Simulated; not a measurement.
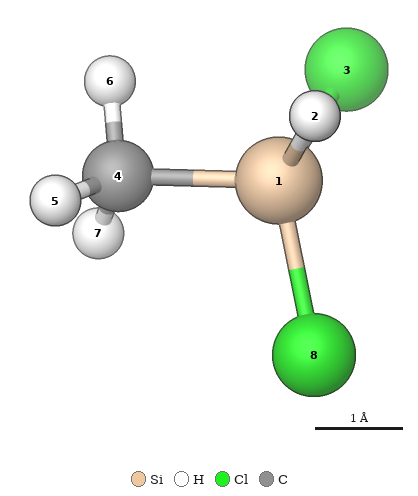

Figure 1. The structure as given in the input (ball-and-stick view, seen at a tilt; atoms are numbered from 1 in the order of the input). Bond lengths as drawn: Cl–Si 2.05 to 2.12 Å, C–H 1.09 to 1.13 Å, C–Si 1.88 Å and H–Si 1.49 Å.

**Molecular dynamics of CH$_{4}$Cl$_{2}$Si (part 1 of 2)**

System: CH$_{4}$Cl$_{2}$Si.
Method: RKS PBE/6-31G*.

It belongs to a series of runs on one base structure; here: dynamics from the last frame of an earlier run. Figures and captions count atoms from 1; the log counts them from 0 in places.

## Input file
```yaml
crystal:
  periodic: [false, false, false]
  atoms:
    - { symbol: Si, position_ang: [0.039161, -0.146951, -0.005644] }
    - { symbol: H, position_ang: [0.058571, -0.250356, 1.481775] }
    - { symbol: Cl, position_ang: [2.078687, 0.279182, -0.382893] }
    - { symbol: C, position_ang: [-0.817883, 1.390806, -0.669063] }
    - { symbol: H, position_ang: [-1.830617, 1.646326, -0.346765] }
    - { symbol: H, position_ang: [-0.062368, 2.168747, -0.348342] }
    - { symbol: H, position_ang: [-0.884072, 1.328575, -1.764052] }
    - { symbol: Cl, position_ang: [-0.953105, -1.672823, -0.945534] }
basis:
  gaussian: { orbitals: "6-31G*" }
hamiltonian:
  xc: pbe
md:
  timestep: 0.5
  n_steps: 150
  ensemble: nvt_langevin
  temperature: 300.0
  initial_velocities: maxwell_boltzmann
  seed: 981782
  friction: 0.001
  masses: [{ species: H, mass: 2.014 }]
```

Hardware: 1 thread of Intel Xeon (Granite Rapids), 32 GiB of memory available, shared host.

Command:
```bash
dft run input.yaml --threads 1 --pin off --max-ram 2048MiB --backend cpu --events-out ev --progress --plain --runs-dir out
```

## What the program printed
```
Engine: dft, x86_64-unknown-linux-gnu
Functional definition: PBE
  parameter kappa = 0.804
  parameter beta = 0.06672455060314922
  exchange = pbe_x(kappa = kappa, mu = beta*pi^2/3)
  correlation = pbe_c(beta = beta)
1003 factors; their error is unknown
mean field evaluation 1: about -34004.8869 eV, gradient 4.9e1 eV
mean field evaluation 2: about -33997.6521 eV, gradient 6.6e1 eV
mean field evaluation 4: about -34010.5040 eV, gradient 3.0e0 eV
mean field evaluation 8: about -34010.5277 eV, gradient 2.8e-2 eV
mean field evaluation 16: about -34010.4635 eV, gradient 3.1e-5 eV
mean field -34010.46350410 eV, -1249.8614806556 hartree, gradient 3.1e-5 eV, S^2 0.000000; 0 other end points of the search recorded, 0 dependent functions left out
the calculation of the forces begins
reference -34010.46353352 eV, -1249.8614817366 hartree; 29, 29 occupied and 51, 51 virtual orbitals, 1003 factors
md step     0: t =     0.00 fs  T =   262.5 K  F+E_penalty+E_count = -34010.46350410 eV  E_kin = 0.271446 eV  (26 SCF iters)
these checks for a lower state are left out or cut short: starts, cluster_reference, orbital_swaps, neighbouring_geometries, increment
1003 factors; their error is unknown
mean field -34010.45726327 eV, -1249.8612513094 hartree, gradient 2.2e-5 eV, S^2 0.000000; 0 other end points of the search recorded, 0 dependent functions left out
the calculation of the forces begins
reference -34010.45729268 eV, -1249.8612523899 hartree; 29, 29 occupied and 51, 51 virtual orbitals, 1003 factors
md step     1: t =     0.50 fs  T =   249.6 K  F+E_penalty+E_count = -34010.45726327 eV  E_kin = 0.258104 eV  (28 SCF iters)
[... from here on the SCF iterations and repeated set-up lines of each step are left out, up to the last step ...]
md step     2: t =     1.00 fs  T =   244.4 K  F+E_penalty+E_count = -34010.44887227 eV  E_kin = 0.252681 eV  (28 SCF iters)
md step     3: t =     1.50 fs  T =   233.7 K  F+E_penalty+E_count = -34010.43995096 eV  E_kin = 0.241623 eV  (28 SCF iters)
md step     4: t =     2.00 fs  T =   232.2 K  F+E_penalty+E_count = -34010.43190371 eV  E_kin = 0.240164 eV  (28 SCF iters)
md step     5: t =     2.50 fs  T =   229.1 K  F+E_penalty+E_count = -34010.42573226 eV  E_kin = 0.236913 eV  (28 SCF iters)
md step     6: t =     3.00 fs  T =   225.5 K  F+E_penalty+E_count = -34010.42228051 eV  E_kin = 0.233142 eV  (28 SCF iters)
md step     7: t =     3.50 fs  T =   222.3 K  F+E_penalty+E_count = -34010.42228898 eV  E_kin = 0.229876 eV  (28 SCF iters)
md step     8: t =     4.00 fs  T =   232.5 K  F+E_penalty+E_count = -34010.42585027 eV  E_kin = 0.240461 eV  (28 SCF iters)
md step     9: t =     4.50 fs  T =   237.4 K  F+E_penalty+E_count = -34010.43230426 eV  E_kin = 0.245522 eV  (28 SCF iters)
md step    10: t =     5.00 fs  T =   242.7 K  F+E_penalty+E_count = -34010.44087740 eV  E_kin = 0.251022 eV  (28 SCF iters)
md step    11: t =     5.50 fs  T =   255.5 K  F+E_penalty+E_count = -34010.45055086 eV  E_kin = 0.264166 eV  (28 SCF iters)
md step    12: t =     6.00 fs  T =   260.5 K  F+E_penalty+E_count = -34010.46002651 eV  E_kin = 0.269407 eV  (28 SCF iters)
md step    13: t =     6.50 fs  T =   265.6 K  F+E_penalty+E_count = -34010.46800607 eV  E_kin = 0.274668 eV  (28 SCF iters)
md step    14: t =     7.00 fs  T =   269.4 K  F+E_penalty+E_count = -34010.47313266 eV  E_kin = 0.278552 eV  (28 SCF iters)
md step    15: t =     7.50 fs  T =   273.3 K  F+E_penalty+E_count = -34010.47435715 eV  E_kin = 0.282566 eV  (28 SCF iters)
md step    16: t =     8.00 fs  T =   276.3 K  F+E_penalty+E_count = -34010.47163812 eV  E_kin = 0.285723 eV  (27 SCF iters)
md step    17: t =     8.50 fs  T =   268.1 K  F+E_penalty+E_count = -34010.46587681 eV  E_kin = 0.277189 eV  (28 SCF iters)
md step    18: t =     9.00 fs  T =   256.7 K  F+E_penalty+E_count = -34010.45869843 eV  E_kin = 0.265485 eV  (27 SCF iters)
md step    19: t =     9.50 fs  T =   257.9 K  F+E_penalty+E_count = -34010.45183280 eV  E_kin = 0.266665 eV  (28 SCF iters)
md step    20: t =    10.00 fs  T =   257.3 K  F+E_penalty+E_count = -34010.44697303 eV  E_kin = 0.266052 eV  (28 SCF iters)
md step    21: t =    10.50 fs  T =   255.2 K  F+E_penalty+E_count = -34010.44609895 eV  E_kin = 0.263937 eV  (28 SCF iters)
md step    22: t =    11.00 fs  T =   265.1 K  F+E_penalty+E_count = -34010.45030859 eV  E_kin = 0.274102 eV  (28 SCF iters)
md step    23: t =    11.50 fs  T =   272.8 K  F+E_penalty+E_count = -34010.45975858 eV  E_kin = 0.282056 eV  (28 SCF iters)
md step    24: t =    12.00 fs  T =   279.9 K  F+E_penalty+E_count = -34010.47308605 eV  E_kin = 0.289390 eV  (28 SCF iters)
md step    25: t =    12.50 fs  T =   291.2 K  F+E_penalty+E_count = -34010.48803518 eV  E_kin = 0.301163 eV  (28 SCF iters)
md step    26: t =    13.00 fs  T =   305.3 K  F+E_penalty+E_count = -34010.50233577 eV  E_kin = 0.315653 eV  (28 SCF iters)
md step    27: t =    13.50 fs  T =   317.0 K  F+E_penalty+E_count = -34010.51352466 eV  E_kin = 0.327788 eV  (28 SCF iters)
md step    28: t =    14.00 fs  T =   319.3 K  F+E_penalty+E_count = -34010.51951211 eV  E_kin = 0.330141 eV  (28 SCF iters)
md step    29: t =    14.50 fs  T =   319.0 K  F+E_penalty+E_count = -34010.51942905 eV  E_kin = 0.329841 eV  (27 SCF iters)
md step    30: t =    15.00 fs  T =   315.9 K  F+E_penalty+E_count = -34010.51365961 eV  E_kin = 0.326707 eV  (28 SCF iters)
md step    31: t =    15.50 fs  T =   303.9 K  F+E_penalty+E_count = -34010.50361697 eV  E_kin = 0.314246 eV  (28 SCF iters)
md step    32: t =    16.00 fs  T =   287.4 K  F+E_penalty+E_count = -34010.49114736 eV  E_kin = 0.297243 eV  (28 SCF iters)
md step    33: t =    16.50 fs  T =   276.3 K  F+E_penalty+E_count = -34010.47789463 eV  E_kin = 0.285735 eV  (28 SCF iters)
md step    34: t =    17.00 fs  T =   267.0 K  F+E_penalty+E_count = -34010.46532457 eV  E_kin = 0.276078 eV  (28 SCF iters)
md step    35: t =    17.50 fs  T =   259.5 K  F+E_penalty+E_count = -34010.45419846 eV  E_kin = 0.268364 eV  (28 SCF iters)
md step    36: t =    18.00 fs  T =   249.2 K  F+E_penalty+E_count = -34010.44495492 eV  E_kin = 0.257645 eV  (28 SCF iters)
md step    37: t =    18.50 fs  T =   239.4 K  F+E_penalty+E_count = -34010.43819848 eV  E_kin = 0.247598 eV  (29 SCF iters)
md step    38: t =    19.00 fs  T =   241.1 K  F+E_penalty+E_count = -34010.43389128 eV  E_kin = 0.249285 eV  (27 SCF iters)
md step    39: t =    19.50 fs  T =   238.6 K  F+E_penalty+E_count = -34010.43141620 eV  E_kin = 0.246720 eV  (28 SCF iters)
md step    40: t =    20.00 fs  T =   235.9 K  F+E_penalty+E_count = -34010.42992522 eV  E_kin = 0.243971 eV  (28 SCF iters)
md step    41: t =    20.50 fs  T =   235.6 K  F+E_penalty+E_count = -34010.42858491 eV  E_kin = 0.243639 eV  (28 SCF iters)
md step    42: t =    21.00 fs  T =   234.4 K  F+E_penalty+E_count = -34010.42651572 eV  E_kin = 0.242416 eV  (27 SCF iters)
md step    43: t =    21.50 fs  T =   229.8 K  F+E_penalty+E_count = -34010.42301776 eV  E_kin = 0.237661 eV  (27 SCF iters)
md step    44: t =    22.00 fs  T =   217.2 K  F+E_penalty+E_count = -34010.41803362 eV  E_kin = 0.224651 eV  (28 SCF iters)
md step    45: t =    22.50 fs  T =   208.2 K  F+E_penalty+E_count = -34010.41191504 eV  E_kin = 0.215304 eV  (29 SCF iters)
md step    46: t =    23.00 fs  T =   202.8 K  F+E_penalty+E_count = -34010.40468016 eV  E_kin = 0.209752 eV  (29 SCF iters)
md step    47: t =    23.50 fs  T =   192.5 K  F+E_penalty+E_count = -34010.39701675 eV  E_kin = 0.199075 eV  (29 SCF iters)
md step    48: t =    24.00 fs  T =   187.1 K  F+E_penalty+E_count = -34010.39032150 eV  E_kin = 0.193466 eV  (29 SCF iters)
md step    49: t =    24.50 fs  T =   182.8 K  F+E_penalty+E_count = -34010.38626013 eV  E_kin = 0.189052 eV  (29 SCF iters)
md step    50: t =    25.00 fs  T =   184.0 K  F+E_penalty+E_count = -34010.38629349 eV  E_kin = 0.190269 eV  (29 SCF iters)
md step    51: t =    25.50 fs  T =   182.5 K  F+E_penalty+E_count = -34010.39060605 eV  E_kin = 0.188713 eV  (29 SCF iters)
md step    52: t =    26.00 fs  T =   192.4 K  F+E_penalty+E_count = -34010.39921259 eV  E_kin = 0.198933 eV  (29 SCF iters)
md step    53: t =    26.50 fs  T =   208.1 K  F+E_penalty+E_count = -34010.41172843 eV  E_kin = 0.215184 eV  (29 SCF iters)
md step    54: t =    27.00 fs  T =   218.1 K  F+E_penalty+E_count = -34010.42640438 eV  E_kin = 0.225491 eV  (28 SCF iters)
md step    55: t =    27.50 fs  T =   232.8 K  F+E_penalty+E_count = -34010.44147493 eV  E_kin = 0.240697 eV  (29 SCF iters)
md step    56: t =    28.00 fs  T =   247.2 K  F+E_penalty+E_count = -34010.45591195 eV  E_kin = 0.255654 eV  (28 SCF iters)
md step    57: t =    28.50 fs  T =   265.5 K  F+E_penalty+E_count = -34010.46905060 eV  E_kin = 0.274518 eV  (27 SCF iters)
md step    58: t =    29.00 fs  T =   277.3 K  F+E_penalty+E_count = -34010.48031523 eV  E_kin = 0.286768 eV  (28 SCF iters)
md step    59: t =    29.50 fs  T =   284.5 K  F+E_penalty+E_count = -34010.48967863 eV  E_kin = 0.294242 eV  (28 SCF iters)
md step    60: t =    30.00 fs  T =   294.0 K  F+E_penalty+E_count = -34010.49772130 eV  E_kin = 0.304054 eV  (28 SCF iters)
md step    61: t =    30.50 fs  T =   305.5 K  F+E_penalty+E_count = -34010.50525157 eV  E_kin = 0.315896 eV  (27 SCF iters)
md step    62: t =    31.00 fs  T =   316.3 K  F+E_penalty+E_count = -34010.51298370 eV  E_kin = 0.327077 eV  (28 SCF iters)
md step    63: t =    31.50 fs  T =   326.2 K  F+E_penalty+E_count = -34010.52146435 eV  E_kin = 0.337341 eV  (28 SCF iters)
md step    64: t =    32.00 fs  T =   328.9 K  F+E_penalty+E_count = -34010.53100454 eV  E_kin = 0.340121 eV  (28 SCF iters)
md step    65: t =    32.50 fs  T =   333.5 K  F+E_penalty+E_count = -34010.54172793 eV  E_kin = 0.344875 eV  (28 SCF iters)
md step    66: t =    33.00 fs  T =   343.0 K  F+E_penalty+E_count = -34010.55302727 eV  E_kin = 0.354674 eV  (28 SCF iters)
md step    67: t =    33.50 fs  T =   351.0 K  F+E_penalty+E_count = -34010.56398810 eV  E_kin = 0.362960 eV  (28 SCF iters)
md step    68: t =    34.00 fs  T =   362.1 K  F+E_penalty+E_count = -34010.57421225 eV  E_kin = 0.374466 eV  (28 SCF iters)
md step    69: t =    34.50 fs  T =   366.5 K  F+E_penalty+E_count = -34010.58252016 eV  E_kin = 0.378954 eV  (28 SCF iters)
md step    70: t =    35.00 fs  T =   371.6 K  F+E_penalty+E_count = -34010.58803736 eV  E_kin = 0.384315 eV  (27 SCF iters)
md step    71: t =    35.50 fs  T =   374.8 K  F+E_penalty+E_count = -34010.59021837 eV  E_kin = 0.387526 eV  (28 SCF iters)
md step    72: t =    36.00 fs  T =   364.6 K  F+E_penalty+E_count = -34010.58869792 eV  E_kin = 0.377018 eV  (28 SCF iters)
md step    73: t =    36.50 fs  T =   360.5 K  F+E_penalty+E_count = -34010.58439308 eV  E_kin = 0.372821 eV  (28 SCF iters)
md step    74: t =    37.00 fs  T =   360.9 K  F+E_penalty+E_count = -34010.57825066 eV  E_kin = 0.373166 eV  (29 SCF iters)
md step    75: t =    37.50 fs  T =   352.1 K  F+E_penalty+E_count = -34010.57084620 eV  E_kin = 0.364147 eV  (29 SCF iters)
md step    76: t =    38.00 fs  T =   347.3 K  F+E_penalty+E_count = -34010.56351315 eV  E_kin = 0.359162 eV  (29 SCF iters)
md step    77: t =    38.50 fs  T =   344.3 K  F+E_penalty+E_count = -34010.55781255 eV  E_kin = 0.356064 eV  (27 SCF iters)
md step    78: t =    39.00 fs  T =   341.9 K  F+E_penalty+E_count = -34010.55472415 eV  E_kin = 0.353523 eV  (28 SCF iters)
md step    79: t =    39.50 fs  T =   340.5 K  F+E_penalty+E_count = -34010.55519514 eV  E_kin = 0.352125 eV  (28 SCF iters)
md step    80: t =    40.00 fs  T =   349.3 K  F+E_penalty+E_count = -34010.55971653 eV  E_kin = 0.361156 eV  (28 SCF iters)
md step    81: t =    40.50 fs  T =   354.5 K  F+E_penalty+E_count = -34010.56744014 eV  E_kin = 0.366600 eV  (27 SCF iters)
md step    82: t =    41.00 fs  T =   361.6 K  F+E_penalty+E_count = -34010.57690554 eV  E_kin = 0.373888 eV  (28 SCF iters)
md step    83: t =    41.50 fs  T =   370.6 K  F+E_penalty+E_count = -34010.58658522 eV  E_kin = 0.383198 eV  (28 SCF iters)
md step    84: t =    42.00 fs  T =   376.3 K  F+E_penalty+E_count = -34010.59459723 eV  E_kin = 0.389085 eV  (28 SCF iters)
md step    85: t =    42.50 fs  T =   382.5 K  F+E_penalty+E_count = -34010.59903274 eV  E_kin = 0.395506 eV  (28 SCF iters)
md step    86: t =    43.00 fs  T =   387.5 K  F+E_penalty+E_count = -34010.59908999 eV  E_kin = 0.400725 eV  (27 SCF iters)
md step    87: t =    43.50 fs  T =   381.6 K  F+E_penalty+E_count = -34010.59543065 eV  E_kin = 0.394607 eV  (28 SCF iters)
md step    88: t =    44.00 fs  T =   380.0 K  F+E_penalty+E_count = -34010.58929908 eV  E_kin = 0.392999 eV  (28 SCF iters)
md step    89: t =    44.50 fs  T =   377.0 K  F+E_penalty+E_count = -34010.58193253 eV  E_kin = 0.389803 eV  (28 SCF iters)
md step    90: t =    45.00 fs  T =   373.0 K  F+E_penalty+E_count = -34010.57464177 eV  E_kin = 0.385715 eV  (28 SCF iters)
md step    91: t =    45.50 fs  T =   372.7 K  F+E_penalty+E_count = -34010.56895682 eV  E_kin = 0.385428 eV  (29 SCF iters)
md step    92: t =    46.00 fs  T =   369.5 K  F+E_penalty+E_count = -34010.56586458 eV  E_kin = 0.382071 eV  (29 SCF iters)
md step    93: t =    46.50 fs  T =   378.8 K  F+E_penalty+E_count = -34010.56578106 eV  E_kin = 0.391684 eV  (29 SCF iters)
md step    94: t =    47.00 fs  T =   377.1 K  F+E_penalty+E_count = -34010.56854117 eV  E_kin = 0.389980 eV  (29 SCF iters)
md step    95: t =    47.50 fs  T =   381.6 K  F+E_penalty+E_count = -34010.57285595 eV  E_kin = 0.394634 eV  (29 SCF iters)
md step    96: t =    48.00 fs  T =   383.1 K  F+E_penalty+E_count = -34010.57783910 eV  E_kin = 0.396159 eV  (29 SCF iters)
md step    97: t =    48.50 fs  T =   392.7 K  F+E_penalty+E_count = -34010.58231497 eV  E_kin = 0.406063 eV  (27 SCF iters)
md step    98: t =    49.00 fs  T =   393.7 K  F+E_penalty+E_count = -34010.58494204 eV  E_kin = 0.407096 eV  (29 SCF iters)
md step    99: t =    49.50 fs  T =   388.3 K  F+E_penalty+E_count = -34010.58534456 eV  E_kin = 0.401487 eV  (29 SCF iters)
md step   100: t =    50.00 fs  T =   386.3 K  F+E_penalty+E_count = -34010.58320963 eV  E_kin = 0.399465 eV  (29 SCF iters)
md step   101: t =    50.50 fs  T =   384.9 K  F+E_penalty+E_count = -34010.57865000 eV  E_kin = 0.398030 eV  (29 SCF iters)
md step   102: t =    51.00 fs  T =   378.0 K  F+E_penalty+E_count = -34010.57198037 eV  E_kin = 0.390848 eV  (28 SCF iters)
md step   103: t =    51.50 fs  T =   371.6 K  F+E_penalty+E_count = -34010.56352937 eV  E_kin = 0.384313 eV  (28 SCF iters)
md step   104: t =    52.00 fs  T =   362.5 K  F+E_penalty+E_count = -34010.55456624 eV  E_kin = 0.374835 eV  (28 SCF iters)
md step   105: t =    52.50 fs  T =   349.4 K  F+E_penalty+E_count = -34010.54631472 eV  E_kin = 0.361359 eV  (28 SCF iters)
md step   106: t =    53.00 fs  T =   352.6 K  F+E_penalty+E_count = -34010.53945048 eV  E_kin = 0.364608 eV  (28 SCF iters)
md step   107: t =    53.50 fs  T =   344.4 K  F+E_penalty+E_count = -34010.53517106 eV  E_kin = 0.356111 eV  (29 SCF iters)
md step   108: t =    54.00 fs  T =   343.8 K  F+E_penalty+E_count = -34010.53429650 eV  E_kin = 0.355515 eV  (29 SCF iters)
md step   109: t =    54.50 fs  T =   344.3 K  F+E_penalty+E_count = -34010.53702607 eV  E_kin = 0.356007 eV  (29 SCF iters)
md step   110: t =    55.00 fs  T =   349.0 K  F+E_penalty+E_count = -34010.54345743 eV  E_kin = 0.360930 eV  (29 SCF iters)
md step   111: t =    55.50 fs  T =   363.7 K  F+E_penalty+E_count = -34010.55259318 eV  E_kin = 0.376047 eV  (29 SCF iters)
md step   112: t =    56.00 fs  T =   367.6 K  F+E_penalty+E_count = -34010.56286917 eV  E_kin = 0.380096 eV  (29 SCF iters)
md step   113: t =    56.50 fs  T =   386.3 K  F+E_penalty+E_count = -34010.57270905 eV  E_kin = 0.399484 eV  (29 SCF iters)
md step   114: t =    57.00 fs  T =   395.8 K  F+E_penalty+E_count = -34010.58037510 eV  E_kin = 0.409248 eV  (29 SCF iters)
md step   115: t =    57.50 fs  T =   403.3 K  F+E_penalty+E_count = -34010.58492149 eV  E_kin = 0.417004 eV  (29 SCF iters)
md step   116: t =    58.00 fs  T =   398.5 K  F+E_penalty+E_count = -34010.58583886 eV  E_kin = 0.412127 eV  (27 SCF iters)
md step   117: t =    58.50 fs  T =   394.1 K  F+E_penalty+E_count = -34010.58387356 eV  E_kin = 0.407530 eV  (29 SCF iters)
md step   118: t =    59.00 fs  T =   388.5 K  F+E_penalty+E_count = -34010.58070275 eV  E_kin = 0.401691 eV  (29 SCF iters)
md step   119: t =    59.50 fs  T =   381.9 K  F+E_penalty+E_count = -34010.57773440 eV  E_kin = 0.394959 eV  (29 SCF iters)
md step   120: t =    60.00 fs  T =   377.1 K  F+E_penalty+E_count = -34010.57619324 eV  E_kin = 0.389911 eV  (28 SCF iters)
md step   121: t =    60.50 fs  T =   379.8 K  F+E_penalty+E_count = -34010.57783578 eV  E_kin = 0.392781 eV  (27 SCF iters)
md step   122: t =    61.00 fs  T =   386.9 K  F+E_penalty+E_count = -34010.58386333 eV  E_kin = 0.400118 eV  (28 SCF iters)
md step   123: t =    61.50 fs  T =   394.7 K  F+E_penalty+E_count = -34010.59425370 eV  E_kin = 0.408134 eV  (28 SCF iters)
md step   124: t =    62.00 fs  T =   407.4 K  F+E_penalty+E_count = -34010.60869263 eV  E_kin = 0.421290 eV  (27 SCF iters)
md step   125: t =    62.50 fs  T =   423.9 K  F+E_penalty+E_count = -34010.62510409 eV  E_kin = 0.438328 eV  (28 SCF iters)
md step   126: t =    63.00 fs  T =   442.6 K  F+E_penalty+E_count = -34010.64150383 eV  E_kin = 0.457682 eV  (28 SCF iters)
md step   127: t =    63.50 fs  T =   452.2 K  F+E_penalty+E_count = -34010.65633616 eV  E_kin = 0.467597 eV  (28 SCF iters)
md step   128: t =    64.00 fs  T =   467.8 K  F+E_penalty+E_count = -34010.66782826 eV  E_kin = 0.483748 eV  (27 SCF iters)
md step   129: t =    64.50 fs  T =   477.6 K  F+E_penalty+E_count = -34010.67476709 eV  E_kin = 0.493835 eV  (28 SCF iters)
md step   130: t =    65.00 fs  T =   477.5 K  F+E_penalty+E_count = -34010.67634674 eV  E_kin = 0.493739 eV  (27 SCF iters)
md step   131: t =    65.50 fs  T =   476.7 K  F+E_penalty+E_count = -34010.67232857 eV  E_kin = 0.492924 eV  (28 SCF iters)
md step   132: t =    66.00 fs  T =   473.3 K  F+E_penalty+E_count = -34010.66389868 eV  E_kin = 0.489465 eV  (28 SCF iters)
md step   133: t =    66.50 fs  T =   460.9 K  F+E_penalty+E_count = -34010.65272621 eV  E_kin = 0.476609 eV  (28 SCF iters)
md step   134: t =    67.00 fs  T =   452.4 K  F+E_penalty+E_count = -34010.64042162 eV  E_kin = 0.467829 eV  (28 SCF iters)
md step   135: t =    67.50 fs  T =   442.8 K  F+E_penalty+E_count = -34010.62867244 eV  E_kin = 0.457846 eV  (28 SCF iters)
md step   136: t =    68.00 fs  T =   427.3 K  F+E_penalty+E_count = -34010.61925201 eV  E_kin = 0.441877 eV  (27 SCF iters)
md step   137: t =    68.50 fs  T =   424.3 K  F+E_penalty+E_count = -34010.61325190 eV  E_kin = 0.438711 eV  (28 SCF iters)
md step   138: t =    69.00 fs  T =   419.8 K  F+E_penalty+E_count = -34010.61128149 eV  E_kin = 0.434075 eV  (28 SCF iters)
md step   139: t =    69.50 fs  T =   417.2 K  F+E_penalty+E_count = -34010.61321066 eV  E_kin = 0.431375 eV  (28 SCF iters)
md step   140: t =    70.00 fs  T =   422.4 K  F+E_penalty+E_count = -34010.61785114 eV  E_kin = 0.436811 eV  (28 SCF iters)
md step   141: t =    70.50 fs  T =   426.7 K  F+E_penalty+E_count = -34010.62360388 eV  E_kin = 0.441265 eV  (28 SCF iters)
md step   142: t =    71.00 fs  T =   420.0 K  F+E_penalty+E_count = -34010.62875764 eV  E_kin = 0.434327 eV  (27 SCF iters)
md step   143: t =    71.50 fs  T =   413.5 K  F+E_penalty+E_count = -34010.63190301 eV  E_kin = 0.427633 eV  (28 SCF iters)
md step   144: t =    72.00 fs  T =   411.3 K  F+E_penalty+E_count = -34010.63221172 eV  E_kin = 0.425356 eV  (27 SCF iters)
md step   145: t =    72.50 fs  T =   416.4 K  F+E_penalty+E_count = -34010.62907319 eV  E_kin = 0.430624 eV  (27 SCF iters)
md step   146: t =    73.00 fs  T =   419.2 K  F+E_penalty+E_count = -34010.62196117 eV  E_kin = 0.433468 eV  (28 SCF iters)
md step   147: t =    73.50 fs  T =   409.5 K  F+E_penalty+E_count = -34010.61117721 eV  E_kin = 0.423452 eV  (27 SCF iters)
md step   148: t =    74.00 fs  T =   392.7 K  F+E_penalty+E_count = -34010.59762864 eV  E_kin = 0.406037 eV  (28 SCF iters)
```

Run time: the PBE/6-31G* dynamics run behind this (8 atoms in its input) took 3.3 min of wall time on one thread of Intel Xeon 6975P-C (Granite Rapids). The machine was shared, and the program was a development build.
